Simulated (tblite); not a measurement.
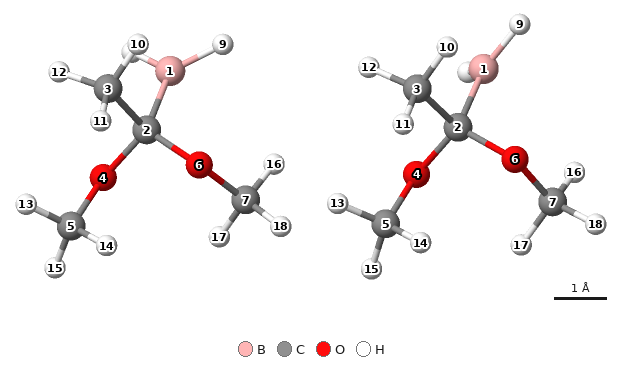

Two geometries of C4H11BO2, drawn at one scale. One is the start of a relaxation, the other its converged end. Style: ball-and-stick. Shown from a free direction.

Method: GFN2-xTB geometry optimisation, gas phase (tblite). 

### Which geometry has the lower energy?

The left one is the relaxed one. An H atom moves most after the best rigid fit: 0.70 Å. By element the largest moves are H 0.70 Å, O 0.14 Å, C 0.11 Å, B 0.07 Å. Some distances before and after: B–C 1.629 → 1.589 Å, C–H 1.119 → 1.086 Å, B–H 1.187 → 1.163 Å, C–C 1.537 → 1.552 Å. Bond angles that change, for instance: B–C–O 110.3° → 116.7°, B–C–C 105.4° → 101.5°, B–C–O 107.6° → 111.5°. Among other motions, groups turn about B–C by about 35°. The energy falls by 0.250 eV in 99 geometry steps. Cost: 0.44 s on 1 thread of Arm Neoverse V2, with other jobs on the host.
